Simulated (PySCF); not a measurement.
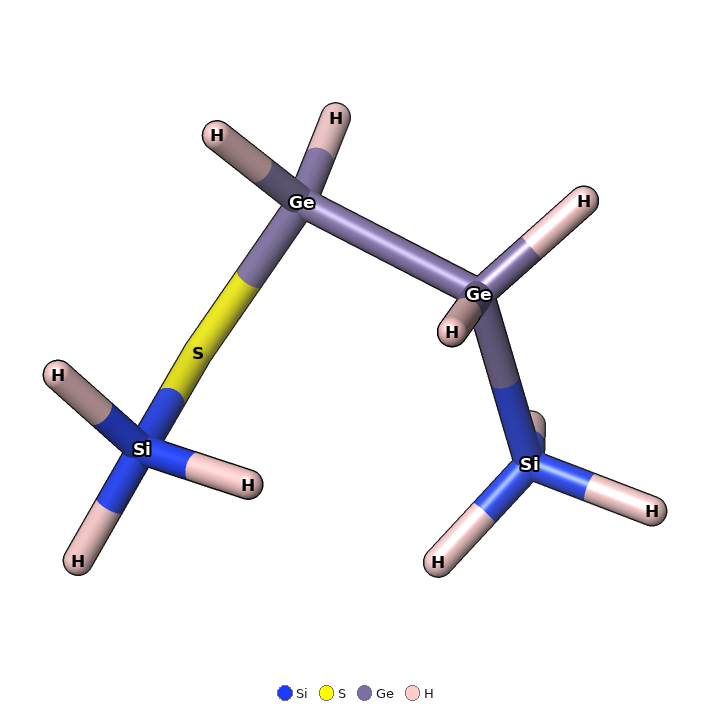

The geometry was computed by an optimisation with PBE0-D3(BJ)/def2-SVP. No frequency run is at hand to confirm it as a minimum. Program: PySCF 2.14.0.

Tabulate HOMO energy (eV), dipole (D), HOMO–LUMO gap (eV) at these levels: B97-2/pcSseg-1; BHandHLYP/pcSseg-1; CAM-B3LYP/pcSseg-1; LC-wPBE/pcSseg-1; PBE0/6-31G; PBE0/6-31G*; PBE0/STO-3G; PBE0/cc-pVDZ; PBE0/def2-SVP; PBE0/def2-TZVP; WP04/pcSseg-1; ωB97X-D/pcSseg-1.

```json
{"level": "B97-2/pcSseg-1", "HOMO energy (eV)": "−7.00", "dipole (D)": "1.46", "HOMO–LUMO gap (eV)": "6.37"}
{"level": "BHandHLYP/pcSseg-1", "HOMO energy (eV)": "−8.20", "dipole (D)": "1.53", "HOMO–LUMO gap (eV)": "8.52"}
{"level": "CAM-B3LYP/pcSseg-1", "HOMO energy (eV)": "−8.43", "dipole (D)": "1.50", "HOMO–LUMO gap (eV)": "8.89"}
{"level": "LC-wPBE/pcSseg-1", "HOMO energy (eV)": "−9.78", "dipole (D)": "1.64", "HOMO–LUMO gap (eV)": "11.26"}
{"level": "PBE0/6-31G", "HOMO energy (eV)": "−7.06", "dipole (D)": "2.22", "HOMO–LUMO gap (eV)": "6.37"}
{"level": "PBE0/6-31G*", "HOMO energy (eV)": "−7.05", "dipole (D)": "1.62", "HOMO–LUMO gap (eV)": "6.52"}
{"level": "PBE0/STO-3G", "HOMO energy (eV)": "−3.28", "dipole (D)": "0.97", "HOMO–LUMO gap (eV)": "8.28"}
{"level": "PBE0/cc-pVDZ", "HOMO energy (eV)": "−7.09", "dipole (D)": "1.33", "HOMO–LUMO gap (eV)": "6.63"}
{"level": "PBE0/def2-SVP", "HOMO energy (eV)": "−7.13", "dipole (D)": "1.34", "HOMO–LUMO gap (eV)": "6.69"}
{"level": "PBE0/def2-TZVP", "HOMO energy (eV)": "−7.17", "dipole (D)": "1.20", "HOMO–LUMO gap (eV)": "6.58"}
{"level": "WP04/pcSseg-1", "HOMO energy (eV)": "−8.24", "dipole (D)": "1.49", "HOMO–LUMO gap (eV)": "5.87"}
{"level": "ωB97X-D/pcSseg-1", "HOMO energy (eV)": "−9.01", "dipole (D)": "1.57", "HOMO–LUMO gap (eV)": "10.07"}
```

Timing: 12 timed runs behind this (inputs of 15 atoms) took 9.4 to 66 s of wall time each (median 38 s), on one thread (processor not recorded). Of these: PBE0/STO-3G NMR shielding, 9.4 s; PBE0/6-31G* NMR shielding, 24 s; PBE0/cc-pVDZ NMR shielding, 31 s; WP04/pcSseg-1 NMR shielding, 40 s; CAM-B3LYP/pcSseg-1 NMR shielding, 56 s; PBE0/def2-TZVP NMR shielding, 66 s. This isn't a like-for-like benchmark.
